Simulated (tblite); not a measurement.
Geometry relaxation, with input and output: C6H10N2Si

System: C6H10N2Si, SMILES [SiH3]NNc1ccccc1.
Method: GFN2-xTB geometry optimisation, gas phase (tblite 0.8.0).

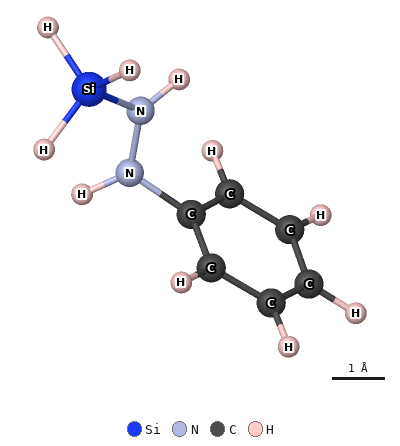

Fig. 1: The structure as given in the input (ball-and-stick view, seen at a tilt). Bond lengths as drawn: C–C 1.36 to 1.41 Å, C–H 1.08 to 1.10 Å, C–N 1.46 Å, H–N 1.01 to 1.05 Å, H–Si 1.47 to 1.49 Å, N–N 1.35 Å and N–Si 1.74 Å.

The input:
```
{"job": {"kind": "relax", "xc": "GFN2-xTB", "basis": "xTB"}, "charge": 0, "multiplicity": 1}
Si     3.370000     0.199900     0.491000
N      1.857100    -0.629900     0.278900
N      1.067600    -0.253100    -0.753800
C     -0.339400    -0.032800    -0.444300
C     -1.110500    -1.201200    -0.318100
C     -2.469200    -1.111300    -0.016100
C     -2.982000     0.160000     0.169800
C     -2.203800     1.299200     0.065300
C     -0.858700     1.213100    -0.246300
H      3.437100     1.270100    -0.527700
H      4.476100    -0.750900     0.339200
H      3.541300     0.782000     1.853500
H      1.538800    -1.349100     0.920400
H      1.360900    -0.092700    -1.744200
H     -0.663000    -2.178200    -0.476100
H     -3.091900    -1.989000     0.091800
H     -4.033700     0.284800     0.421100
H     -2.663300     2.282400     0.217300
H     -0.243100     2.105700    -0.328900
```

The first line tells a small driver script what to run in tblite; the rest is the geometry in Å.

Machine: 1 CPU thread, shared host.

Launch command:
```bash
OMP_NUM_THREADS=1 python <driver script> task.json out
```

Output:
```
step      E/eV     max force
  0    -692.83064    4.077
  1    -693.05442    1.057
  2    -693.10222    0.578
  3    -693.14636    0.542
  4    -693.16728    0.394
  5    -693.18144    0.374
  6    -693.19219    0.410
  7    -693.21671    0.580
  8    -693.24252    0.971
  9    -693.27278    0.656
 10    -693.33546    0.769
 11    -693.35891    0.775
 12    -693.39636    0.684
 13    -693.43739    0.712
 14    -693.45347    0.296
 15    -693.46952    0.270
 16    -693.49362    0.429
 17    -693.51144    0.417
 18    -693.52912    0.360
 19    -693.54262    0.326
 20    -693.55108    0.189
 21    -693.55544    0.169
 22    -693.55833    0.128
 23    -693.56056    0.140
 24    -693.56240    0.125
 25    -693.56354    0.080
 26    -693.56422    0.057
 27    -693.56485    0.051
 28    -693.56556    0.080
 29    -693.56622    0.063
 30    -693.56689    0.061
 31    -693.56772    0.068
 32    -693.56886    0.096
 33    -693.57023    0.115
 34    -693.57172    0.107
 35    -693.57342    0.085
 36    -693.57543    0.128
 37    -693.57762    0.152
 38    -693.57961    0.104
 39    -693.58134    0.098
 40    -693.58341    0.106
 41    -693.58673    0.198
 42    -693.59163    0.263
 43    -693.59723    0.235
 44    -693.60328    0.169
 45    -693.60991    0.180
 46    -693.61231    0.393
 47    -693.62111    0.278
 48    -693.62772    0.298
 49    -693.64557    0.314
 50    -693.65226    0.267
 51    -693.66203    0.320
 52    -693.68296    0.406
 53    -693.69163    0.234
 54    -693.70282    0.377
 55    -693.70542    0.489
 56    -693.72431    0.297
 57    -693.73227    0.237
 58    -693.74761    0.390
 59    -693.75729    0.335
 60    -693.76919    0.392
 61    -693.78013    0.186
 62    -693.79008    0.255
 63    -693.80157    0.279
 64    -693.81235    0.217
 65    -693.81999    0.219
 66    -693.82355    0.336
 67    -693.83012    0.214
 68    -693.83601    0.155
 69    -693.84310    0.167
 70    -693.84962    0.259
 71    -693.85750    0.234
 72    -693.86575    0.314
 73    -693.87304    0.191
 74    -693.87733    0.151
 75    -693.88151    0.157
 76    -693.88692    0.167
 77    -693.89221    0.209
 78    -693.89831    0.200
 79    -693.90221    0.160
 80    -693.90480    0.148
 81    -693.90636    0.101
 82    -693.90791    0.105
 83    -693.90952    0.144
 84    -693.91175    0.113
 85    -693.91316    0.097
 86    -693.91414    0.088
 87    -693.91506    0.075
 88    -693.91590    0.083
 89    -693.91684    0.072
 90    -693.91770    0.072
 91    -693.91860    0.070
 92    -693.91937    0.051
 93    -693.91980    0.038
 94    -693.92000    0.034
 95    -693.92018    0.032
 96    -693.92042    0.035
 97    -693.92068    0.040
 98    -693.92098    0.040
 99    -693.92128    0.031
100    -693.92161    0.039
101    -693.92184    0.050
102    -693.92226    0.056
103    -693.92266    0.049
104    -693.92311    0.052
105    -693.92364    0.048
106    -693.92435    0.057
107    -693.92518    0.056
108    -693.92585    0.061
109    -693.92651    0.073
110    -693.92718    0.064
111    -693.92864    0.088
112    -693.92956    0.093
113    -693.93072    0.055
114    -693.93132    0.047
115    -693.93180    0.050
116    -693.93228    0.052
117    -693.93282    0.061
118    -693.93331    0.054
119    -693.93380    0.061
120    -693.93440    0.066
121    -693.93517    0.067
122    -693.93605    0.070
123    -693.93692    0.074
124    -693.93780    0.071
125    -693.93878    0.067
126    -693.93982    0.067
127    -693.94062    0.077
128    -693.94117    0.080
129    -693.94187    0.067
130    -693.94261    0.055
131    -693.94318    0.042
132    -693.94367    0.042
133    -693.94401    0.036
134    -693.94425    0.032
135    -693.94442    0.027
136    -693.94456    0.029
137    -693.94470    0.028
138    -693.94484    0.026
139    -693.94497    0.023
140    -693.94509    0.023
141    -693.94520    0.026
142    -693.94530    0.031
143    -693.94542    0.028
144    -693.94555    0.032
145    -693.94570    0.032
146    -693.94589    0.034
147    -693.94615    0.034
148    -693.94633    0.032
149    -693.94650    0.041
150    -693.94662    0.036
151    -693.94677    0.040
152    -693.94696    0.034
153    -693.94718    0.050
154    -693.94763    0.044
155    -693.94874    0.072
156    -693.94958    0.073
157    -693.95015    0.114
158    -693.95207    0.113
159    -693.95418    0.099
160    -693.95650    0.094
161    -693.95754    0.094
162    -693.95871    0.074
163    -693.95981    0.072
164    -693.96040    0.068
165    -693.96132    0.064
166    -693.96230    0.083
167    -693.96316    0.089
168    -693.96394    0.058
169    -693.96472    0.044
170    -693.96500    0.045
171    -693.96545    0.042
172    -693.96571    0.037
173    -693.96606    0.040
174    -693.96640    0.035
175    -693.96668    0.023
176    -693.96684    0.032
177    -693.96693    0.017
178    -693.96700    0.020
179    -693.96704    0.016
180    -693.96708    0.012
181    -693.96710    0.012
182    -693.96713    0.011
183    -693.96714    0.009
```

Trajectory as extended XYZ (Å, eV, eV/Å), 6 of the 184 frames kept, from step=0 to step=183:
```
19
Properties=species:S:1:pos:R:3:forces:R:3 step=0 energy=-692.83064
Si    3.3700    0.1999    0.4910   -0.1940   0.0810   0.5240
N     1.8571   -0.6299    0.2789    2.7830   0.3860   1.3110
N     1.0676   -0.2531   -0.7538   -3.2300   0.7960  -2.3570
C    -0.3394   -0.0328   -0.4443    1.6840  -1.6790  -0.5420
C    -1.1105   -1.2012   -0.3181   -0.5430   0.1830   0.0800
C    -2.4692   -1.1113   -0.0161    0.8570   0.3080  -0.0330
C    -2.9820    0.1600    0.1698   -0.7110   0.2450   0.2170
C    -2.2038    1.2992    0.0653   -0.3590   0.4990   0.0110
C    -0.8587    1.2131   -0.2463   -0.3330   0.6980   0.0550
H     3.4371    1.2701   -0.5277   -0.0810  -0.2960   0.2160
H     4.4761   -0.7509    0.3392    0.0430  -0.0600  -0.1200
H     3.5413    0.7820    1.8535   -0.1310  -0.0970  -0.3080
H     1.5388   -1.3491    0.9204   -0.2000  -0.1020  -0.6220
H     1.3609   -0.0927   -1.7442    0.0300  -0.5320   1.7210
H    -0.6630   -2.1782   -0.4761    0.0570   0.2750   0.0110
H    -3.0919   -1.9890    0.0918    0.0960   0.0860  -0.0620
H    -4.0337    0.2848    0.4211    0.1670  -0.0810  -0.0690
H    -2.6633    2.2824    0.2173    0.1720  -0.4360  -0.0230
H    -0.2431    2.1057   -0.3289   -0.1080  -0.2750  -0.0100
19
Properties=species:S:1:pos:R:3:forces:R:3 step=37 energy=-693.57762
Si    3.3793    0.1963    0.5185    0.0550  -0.1050  -0.0950
N     1.8633   -0.5850    0.3010    0.0210   0.0290  -0.0180
N     1.0259   -0.4010   -0.8601   -0.0120   0.0080   0.1040
C    -0.3270   -0.1691   -0.4826   -0.0120   0.0250  -0.0420
C    -1.1555   -1.2667   -0.2784    0.0050   0.0110  -0.0070
C    -2.4841   -1.0784    0.0527   -0.0230   0.0060  -0.0240
C    -2.9963    0.2013    0.1932    0.0160   0.0140   0.0490
C    -2.1752    1.2959   -0.0135   -0.0030   0.0180  -0.0140
C    -0.8481    1.1124   -0.3529    0.0050   0.0230  -0.0110
H     3.3424    1.3162   -0.4287    0.0050  -0.0140   0.0440
H     4.5390   -0.6617    0.2219   -0.0560   0.0620   0.0040
H     3.4639    0.6795    1.8955   -0.0550  -0.0440   0.0600
H     1.6464   -1.4759    0.7212    0.0810  -0.0070   0.0040
H     1.3931    0.4223   -1.3294    0.0020   0.0260  -0.0760
H    -0.7480   -2.2582   -0.4044   -0.0130  -0.0140   0.0320
H    -3.1313   -1.9322    0.1818   -0.0030  -0.0400   0.0600
H    -4.0280    0.3494    0.4762   -0.0130  -0.0320  -0.0510
H    -2.5650    2.2980    0.0895   -0.0270  -0.0010   0.0130
H    -0.2048    1.9662   -0.5089    0.0270   0.0350  -0.0330
19
Properties=species:S:1:pos:R:3:forces:R:3 step=73 energy=-693.87304
Si    3.2655   -0.1331    0.7600   -0.0960   0.0950   0.0030
N     1.9421   -0.8098   -0.1178   -0.0530  -0.0060  -0.0350
N     1.0229   -0.0674   -0.8846    0.0860   0.0060   0.0450
C    -0.2829    0.0593   -0.4436    0.0370  -0.1480   0.0090
C    -0.9161   -0.9526    0.2841    0.0200   0.1470  -0.0620
C    -2.2639   -0.8573    0.5775    0.0930  -0.0200  -0.0170
C    -2.9981    0.2388    0.1585   -0.0210  -0.0450  -0.0220
C    -2.3646    1.2438   -0.5500   -0.1040   0.1030   0.0330
C    -1.0218    1.1665   -0.8461   -0.0480   0.1390  -0.0290
H     2.6989    1.0721    1.3658    0.0680   0.0040  -0.0330
H     4.4234    0.1946   -0.0921   -0.0490   0.0610   0.0370
H     3.6496   -1.1391    1.7426   -0.0210  -0.0600  -0.0300
H     2.0436   -1.7316   -0.5152    0.0440  -0.1740  -0.0180
H     1.3948    0.7768   -1.3031    0.0790  -0.0160   0.0780
H    -0.3315   -1.7973    0.6067   -0.0040  -0.0820   0.0520
H    -2.7587   -1.6446    1.1268    0.0750  -0.0430   0.0360
H    -4.0539    0.3030    0.3763    0.0240   0.0240   0.0080
H    -2.9155    2.1120   -0.8668   -0.1420   0.1180  -0.0470
H    -0.5439    1.9750   -1.3865    0.0130  -0.1030  -0.0060
19
Properties=species:S:1:pos:R:3:forces:R:3 step=110 energy=-693.92718
Si    3.1180   -0.2508    0.8647    0.0120   0.0570   0.0160
N     1.9509   -0.8254   -0.2652   -0.0060  -0.0290  -0.0130
N     1.0574   -0.0002   -0.9643    0.0020  -0.0230   0.0200
C    -0.2499    0.1168   -0.5177   -0.0060  -0.0140   0.0160
C    -0.8015   -0.8203    0.3569   -0.0040   0.0200   0.0150
C    -2.1346   -0.7412    0.7107   -0.0070   0.0500   0.0080
C    -2.9403    0.2628    0.2006   -0.0020   0.0100   0.0060
C    -2.3987    1.1966   -0.6679    0.0080   0.0020   0.0190
C    -1.0660    1.1316   -1.0235    0.0060  -0.0290  -0.0070
H     2.4119    0.4741    1.9211   -0.0340  -0.0080  -0.0220
H     4.0824    0.6689    0.2396   -0.0060   0.0230  -0.0110
H     3.7926   -1.4571    1.3258   -0.0250  -0.0360  -0.0080
H     2.0767   -1.7097   -0.7402   -0.0030   0.0370  -0.0040
H     1.4718    0.8527   -1.3224   -0.0430  -0.0190   0.0020
H    -0.1710   -1.5966    0.7629   -0.0050   0.0030  -0.0180
H    -2.5553   -1.4608    1.3984    0.0510  -0.0350  -0.0150
H    -3.9809    0.3204    0.4818   -0.0030   0.0030  -0.0080
H    -3.0217    1.9870   -1.0629    0.0330  -0.0110  -0.0130
H    -0.6516    1.8605   -1.7060    0.0350   0.0000   0.0180
19
Properties=species:S:1:pos:R:3:forces:R:3 step=146 energy=-693.94589
Si    2.8883   -0.1976    0.9290    0.0070   0.0170  -0.0030
N     2.0099   -0.8605   -0.3958    0.0100   0.0170  -0.0230
N     1.0600   -0.1443   -1.1339    0.0100   0.0070   0.0060
C    -0.2072    0.0389   -0.6019   -0.0050   0.0110   0.0070
C    -0.7429   -0.8642    0.3148   -0.0200   0.0100   0.0080
C    -2.0410   -0.7104    0.7616   -0.0160  -0.0240  -0.0170
C    -2.8267    0.3355    0.3056    0.0140   0.0060   0.0060
C    -2.2951    1.2393   -0.6007    0.0070  -0.0020  -0.0030
C    -0.9975    1.0978   -1.0511   -0.0120  -0.0030   0.0020
H     1.9579    0.1965    1.9893   -0.0020   0.0000  -0.0070
H     3.6263    0.9988    0.4931   -0.0110  -0.0150   0.0090
H     3.7834   -1.2815    1.3141    0.0010  -0.0090   0.0070
H     2.2336   -1.7425   -0.8304    0.0060  -0.0230   0.0050
H     1.4395    0.6840   -1.5827   -0.0050   0.0090  -0.0010
H    -0.1307   -1.6782    0.6728   -0.0130   0.0100  -0.0120
H    -2.4460   -1.4220    1.4671    0.0040   0.0180   0.0080
H    -3.8430    0.4489    0.6542    0.0340  -0.0040  -0.0010
H    -2.8946    2.0664   -0.9539    0.0040  -0.0140  -0.0060
H    -0.5840    1.8043   -1.7587   -0.0130  -0.0120   0.0150
19
Properties=species:S:1:pos:R:3:forces:R:3 step=183 energy=-693.96714
Si    2.7847   -0.2139    0.9585    0.0080   0.0010   0.0050
N     2.0993   -0.8049   -0.5155    0.0000  -0.0080  -0.0050
N     1.0876   -0.1214   -1.2097   -0.0030  -0.0010   0.0040
C    -0.1662    0.0521   -0.6437   -0.0050   0.0000   0.0030
C    -0.6731   -0.8464    0.2943    0.0000   0.0010   0.0020
C    -1.9582   -0.6964    0.7787   -0.0030   0.0000   0.0000
C    -2.7623    0.3397    0.3363    0.0010   0.0010  -0.0030
C    -2.2668    1.2311   -0.6020   -0.0030  -0.0010  -0.0060
C    -0.9823    1.0942   -1.0872    0.0020   0.0030  -0.0010
H     1.8548   -0.0691    2.0853    0.0020  -0.0030  -0.0030
H     3.3054    1.1107    0.6147   -0.0010   0.0020   0.0010
H     3.8153   -1.2044    1.2480    0.0000   0.0030  -0.0010
H     2.0402   -1.7985   -0.6925    0.0010   0.0030   0.0020
H     1.4494    0.7046   -1.6721   -0.0010  -0.0010   0.0010
H    -0.0553   -1.6596    0.6442    0.0030  -0.0030  -0.0010
H    -2.3345   -1.3985    1.5086   -0.0010  -0.0010   0.0010
H    -3.7657    0.4530    0.7178    0.0020  -0.0010   0.0010
H    -2.8849    2.0442   -0.9541   -0.0010   0.0010   0.0010
H    -0.5971    1.7926   -1.8170    0.0010   0.0030   0.0000
```

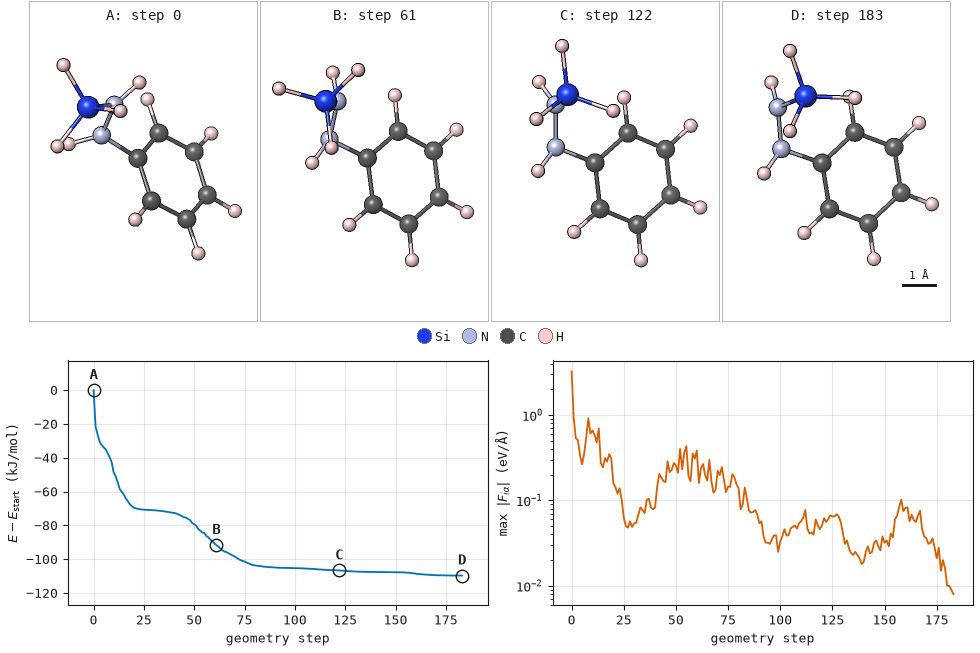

Fig. 2: Frames of the relaxation (ball-and-stick view, seen at a tilt) above the curves, on which the letters mark them (steps are counted from 0).

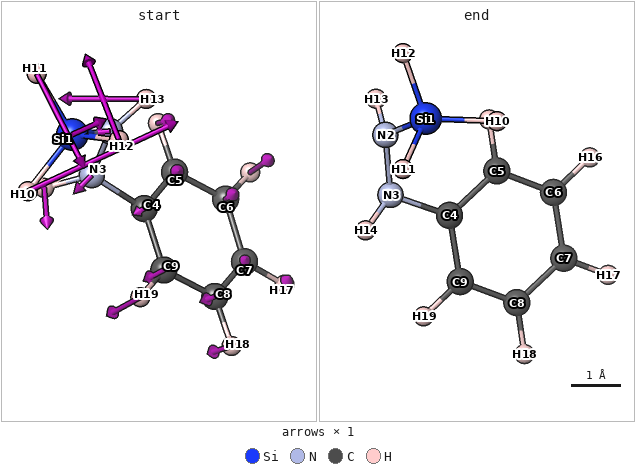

Fig. 3: Before (left) and after (right) the relaxation, at one scale (ball-and-stick view, seen at a tilt). The pink arrows give the displacements, at true length. The energy falls by 109.7 kJ/mol in 183 geometry steps. The largest force component goes from 3.2 to 0.008 eV/Å. The largest move after the best rigid fit is that of H10, 3.45 Å. Largest moves by element: H 3.45 Å, N 0.94 Å, Si 0.90 Å, C 0.88 Å. Among the contacts that change: N3–C4 1.457 → 1.387 Å, N2–N3 1.353 → 1.405 Å, Si1–H12 1.492 → 1.458 Å, N3–H14 1.045 → 1.013 Å. Among the angles that change: N2–N3–H14 127.0° → 111.4°, N2–Si1–H12 113.4° → 102.5°, N3–N2–H13 119.8° → 110.5°. (Atoms are counted from 1 in the order of the input.)

Key numbers:

| quantity | value |
| --- | --- |
| outcome | converged |
| total energy | −693.9671 eV |
| wall time | 1.3 s |
| peak memory | 0.18 GiB |

Hardware used: one thread of Intel Xeon 6975P-C. The machine was shared with other jobs.
